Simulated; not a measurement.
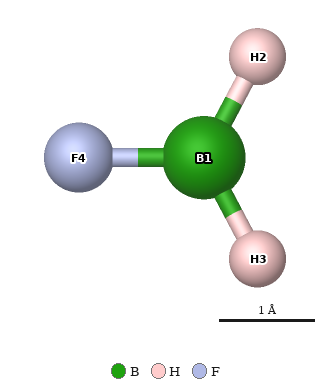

**Figure 1.** The structure as given in the input (ball-and-stick view, seen on its broad side; atoms are numbered from 1 in the order of the input). Bond lengths as drawn: B–F 1.32 Å and B–H 1.21 Å.

Nudged elastic band of BH2F

System: BH2F.
Method: RKS PBE0-D4/def2-SVP.

It belongs to a series of runs on one base structure; here: band between the two ends. Figures and captions count atoms from 1; the log counts them from 0 in places.

Input file:
```yaml
crystal:
  periodic: [false, false, false]
  atoms:
    - { symbol: B, position_ang: [0.315686, 0.0, 0.18228] }
    - { symbol: H, position_ang: [0.269216, 0.0, 1.390696] }
    - { symbol: H, position_ang: [1.338997, 0.0, -0.462127] }
    - { symbol: F, position_ang: [-0.824001, 0.0, -0.475749] }
basis:
  gaussian: { orbitals: def2-SVP }
hamiltonian:
  xc: pbe0
  dispersion: d4
neb:
  order_check: false
  images: 5
  f_tol: 0.05
  max_iterations: 60
  final_atoms:
    - { symbol: B, position_ang: [-0.60219299, 9.558e-05, -1.38876285] }
    - { symbol: H, position_ang: [1.28964125, -3.345e-05, 1.49449742] }
    - { symbol: H, position_ang: [1.7853867, -3.345e-05, 0.91729035] }
    - { symbol: F, position_ang: [-1.37293696, -2.867e-05, -0.38792492] }
  initial_path:
    images:
      - { positions_ang: [[0.315686, 0.0, 0.18228], [0.269216, 0.0, 1.390696], [1.338997, 0.0, -0.462127], [-0.824001, 0.0, -0.475749]] }
      - { positions_ang: [[0.21045729, 0.0, 0.12151978], [0.46914309, 0.0, 1.28876448], [1.35066446, 0.0, -0.23801712], [-0.93036684, 0.0, -0.53716714]] }
      - { positions_ang: [[0.10522859, 0.0, 0.06075956], [0.66907018, 0.0, 1.18683295], [1.36233192, 0.0, -0.01390724], [-1.03673269, 0.0, -0.59858527]] }
      - { positions_ang: [[-1.2e-07, 0.0, -6.6e-07], [0.86899727, 0.0, 1.08490143], [1.37399938, 0.0, 0.21020264], [-1.14309853, 0.0, -0.66000341]] }
      - { positions_ang: [[-0.20073108, 3.186e-05, -0.46292139], [1.00921193, -1.115e-05, 1.22143342], [1.51112849, -1.115e-05, 0.44589854], [-1.21971134, -9.56e-06, -0.56931058]] }
      - { positions_ang: [[-0.40146203, 6.372e-05, -0.92584212], [1.14942659, -2.23e-05, 1.35796542], [1.64825759, -2.23e-05, 0.68159445], [-1.29632415, -1.912e-05, -0.47861775]] }
      - { positions_ang: [[-0.60219299, 9.558e-05, -1.38876285], [1.28964125, -3.345e-05, 1.49449742], [1.7853867, -3.345e-05, 0.91729035], [-1.37293696, -2.867e-05, -0.38792492]] }
```

Run on 1 thread of Intel Xeon (Granite Rapids), 64 GiB of memory available, shared host.

Run as:
```bash
dft run input.yaml --threads 1 --pin off --max-ram 2048MiB --backend cpu --events-out ev --progress --plain --runs-dir out
```

Log:
```
Engine: dft, x86_64-unknown-linux-gnu
Functional definition: PBE0
  parameter a = 0.25
  parameter kappa = 0.804
  parameter beta = 0.06672455060314922
  exchange = (1 - a)*pbe_x(kappa = kappa, mu = beta*pi^2/3) + a*exact_x
  correlation = pbe_c(beta = beta)
411 factors; integrals over basis functions are off by at most 5.8e-4 eV
mean field evaluation 1: about -3419.4820 eV, gradient 2.0e1 eV
mean field evaluation 2: about -3419.0667 eV, gradient 2.7e1 eV
mean field evaluation 4: about -3420.1625 eV, gradient 3.8e-1 eV
mean field evaluation 8: about -3420.1620 eV, gradient 3.1e-3 eV
mean field -3420.16201883 eV, -125.6886359228 hartree, gradient 5.7e-5 eV, S^2 0.000000; 0 other end points of the search recorded, 0 dependent functions left out
the calculation of the forces begins
reference -3420.16203688 eV, -125.6886365861 hartree; 8, 8 occupied and 30, 30 virtual orbitals, 411 factors
413 factors; integrals over basis functions are off by at most 5.6e-4 eV
mean field evaluation 16: about -3417.5021 eV, gradient 1.9e0 eV
mean field -3417.51055239 eV, -125.5911963283 hartree, gradient 1.6e-5 eV, S^2 0.000000; 0 other end points of the search recorded, 0 dependent functions left out
[... from here on the field's lines of each further geometry are left out, up to the last ...]
NEB iter   1: max|band force component| = 3.628e1 eV/Å  barrier→ = 6.8880 eV  barrier← = 4.2378 eV  Δτ_max = 0.2000 Å  (151 SCF iters)
NEB iter   2: max|band force component| = 4.417e0 eV/Å  barrier→ = 6.0244 eV  barrier← = 3.3741 eV  Δτ_max = 0.2000 Å  (139 SCF iters)
NEB iter   3: max|band force component| = 1.893e0 eV/Å  barrier→ = 4.5539 eV  barrier← = 1.9036 eV  Δτ_max = 0.2000 Å  (128 SCF iters)
NEB iter   4: max|band force component| = 3.174e0 eV/Å  barrier→ = 4.3139 eV  barrier← = 1.6637 eV  Δτ_max = 0.1047 Å  (127 SCF iters)
NEB iter   5: max|band force component| = 2.739e0 eV/Å  barrier→ = 3.8680 eV  barrier← = 1.2178 eV  Δτ_max = 0.1005 Å  (119 SCF iters)
NEB iter   6: max|band force component| = 2.522e0 eV/Å  barrier→ = 3.9902 eV  barrier← = 1.3400 eV  Δτ_max = 0.0684 Å  (117 SCF iters)
NEB iter   7: max|band force component| = 2.192e0 eV/Å  barrier→ = 4.0341 eV  barrier← = 1.3839 eV  Δτ_max = 0.0450 Å  (117 SCF iters)
NEB iter   8: max|band force component| = 1.206e0 eV/Å  barrier→ = 4.0148 eV  barrier← = 1.3646 eV  Δτ_max = 0.0281 Å  (119 SCF iters)
NEB iter   9: max|band force component| = 2.313e0 eV/Å  barrier→ = 3.9907 eV  barrier← = 1.3405 eV  CI = image 2  Δτ_max = 0.0972 Å  (112 SCF iters)
NEB iter  10: max|band force component| = 4.400e-1 eV/Å  barrier→ = 4.2114 eV  barrier← = 1.5611 eV  CI = image 2  Δτ_max = 0.0807 Å  (122 SCF iters)
NEB iter  11: max|band force component| = 3.559e-1 eV/Å  barrier→ = 4.2131 eV  barrier← = 1.5629 eV  CI = image 2  Δτ_max = 0.0338 Å  (120 SCF iters)
NEB iter  12: max|band force component| = 1.608e-1 eV/Å  barrier→ = 4.2058 eV  barrier← = 1.5556 eV  CI = image 2  Δτ_max = 0.0072 Å  (113 SCF iters)
NEB iter  13: max|band force component| = 7.740e-2 eV/Å  barrier→ = 4.2055 eV  barrier← = 1.5553 eV  CI = image 2  Δτ_max = 0.0026 Å  (100 SCF iters)
the calculation of the forces begins
reference -3417.49107299 eV, -125.5904804737 hartree; 8, 8 occupied and 30, 30 virtual orbitals, 413 factors
413 factors; integrals over basis functions are off by at most 9.4e-4 eV
mean field -3415.94908025 eV, -125.5338132857 hartree, gradient 6.6e-5 eV, S^2 0.000000; 1 other end points of the search recorded, 0 dependent functions left out
the calculation of the forces begins
reference -3415.94909994 eV, -125.5338140092 hartree; 8, 8 occupied and 30, 30 virtual orbitals, 413 factors
NEB iter  14: max|band force component| = 2.844e-2 eV/Å  barrier→ = 4.2055 eV  barrier← = 1.5553 eV  CI = image 2  Δτ_max = 0.0000 Å  (195 SCF iters)
```

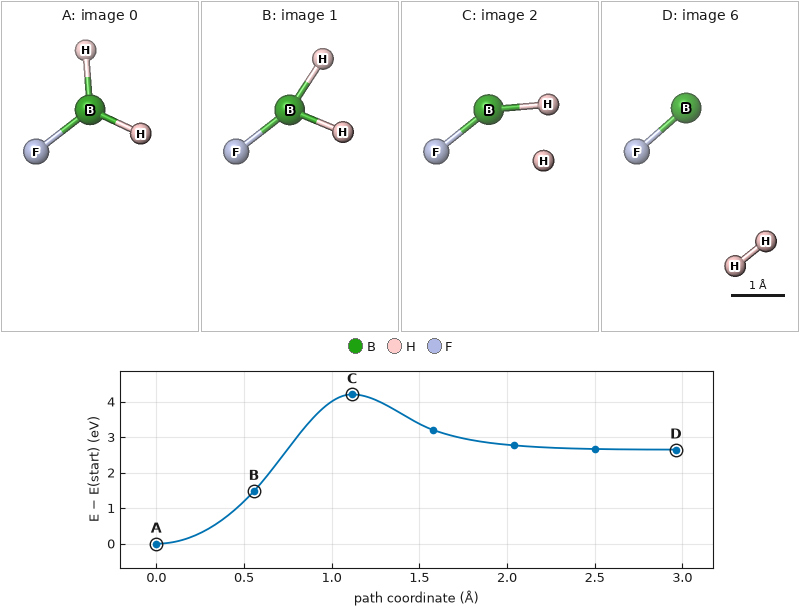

**Figure 2.** Images of the last band (counted from 0; ball-and-stick, seen at a tilt) above the energy along the path; the line is a cubic interpolation that uses the forces. The highest image is number 2, 4.206 eV above the start and 1.555 eV above the end (the climbing image); the end lies 2.650 eV above the start. The path is 2.96 Å long. The band converged in 14 iterations.

```
Total energy: -3415.97374959 eV, -125.5347198673 hartree
Atom 0 at     0.236285    -0.003320    -0.417636 Å, force     0.007436    -0.000782     0.000236 eV/Å
Atom 1 at     0.638217     0.005165     1.156817 Å, force     0.002228    -0.000238     0.007877 eV/Å
Atom 2 at     1.279955    -0.002442     0.238972 Å, force    -0.007651     0.000607    -0.006554 eV/Å
Atom 3 at    -1.054559     0.000597    -0.343052 Å, force    -0.002013     0.000413    -0.001559 eV/Å
Dipole moment:     0.021802     0.000584     0.100772 e Å
this run last wrote the band of iteration 14 to [file]
```

The last band as extended XYZ (Å, eV, eV/Å):
```
4
Properties=species:S:1:pos:R:3:forces:R:3 image=0 energy=-3420.17926
B     0.3157    0.0000    0.1823   -0.0009   0.0000  -0.0005
H     0.2692    0.0000    1.3907   -0.0001   0.0000  -0.0005
H     1.3390    0.0000   -0.4621   -0.0005   0.0000   0.0002
F    -0.8240    0.0000   -0.4757    0.0014   0.0000   0.0008
4
Properties=species:S:1:pos:R:3:forces:R:3 image=1 energy=-3418.69433
B     0.2329   -0.0004   -0.0273   -0.0182   0.0087   4.1253
H     0.4780    0.0021    1.1933   -1.7587   0.0023   0.4283
H     1.3951   -0.0013   -0.0870    1.2467  -0.0083  -3.4105
F    -1.0062   -0.0004   -0.4440    0.5303  -0.0028  -1.1431
4
Properties=species:S:1:pos:R:3:forces:R:3 image=2 energy=-3415.97373
B     0.2363   -0.0033   -0.4176    0.0074  -0.0008   0.0002
H     0.6382    0.0052    1.1568    0.0022  -0.0002   0.0079
H     1.2800   -0.0024    0.2390   -0.0077   0.0006  -0.0066
F    -1.0546    0.0006   -0.3431   -0.0020   0.0004  -0.0016
4
Properties=species:S:1:pos:R:3:forces:R:3 image=3 energy=-3416.97388
B     0.1154   -0.0015   -0.7376   -0.4451  -0.0020  -1.3248
H     0.8307    0.0013    1.1763    0.7015  -0.0005   0.1166
H     1.2272   -0.0004    0.4709   -0.2224   0.0022   1.0480
F    -1.0734    0.0007   -0.2745   -0.0340   0.0003   0.1603
4
Properties=species:S:1:pos:R:3:forces:R:3 image=4 energy=-3417.40983
B    -0.1351   -0.0005   -1.0004   -0.1861   0.0000  -0.2489
H     1.0511    0.0001    1.2983    0.1437   0.0001   0.1573
H     1.3429    0.0001    0.5924    0.1012  -0.0001   0.1419
F    -1.1589    0.0003   -0.2553   -0.0588  -0.0001  -0.0502
4
Properties=species:S:1:pos:R:3:forces:R:3 image=5 energy=-3417.51195
B    -0.3815    0.0010   -1.1996   -0.0438  -0.0001  -0.0419
H     1.2416    0.0013    1.4279    0.0317  -0.0002   0.0297
H     1.5216   -0.0015    0.7200    0.0337   0.0002   0.0327
F    -1.2818   -0.0008   -0.3132   -0.0215   0.0001  -0.0205
4
Properties=species:S:1:pos:R:3:forces:R:3 image=6 energy=-3417.52903
B    -0.6022    0.0001   -1.3888   -0.0049   0.0000   0.0010
H     1.2896    0.0000    1.4945    0.0029   0.0000   0.0017
H     1.7854    0.0000    0.9173   -0.0011   0.0000   0.0011
F    -1.3729    0.0000   -0.3879    0.0031   0.0000  -0.0039
```

Results in brief:

```json
{"quantity": "outcome", "value": "converged"}
{"quantity": "highest image above the start", "value": "4.205 eV"}
{"quantity": "highest image above the end", "value": "1.555 eV"}
{"quantity": "wall time", "value": "19 s"}
{"quantity": "peak memory", "value": "0.098 GiB"}
```

Notes:

Whether the highest image is a saddle point, and of what order, was not checked.
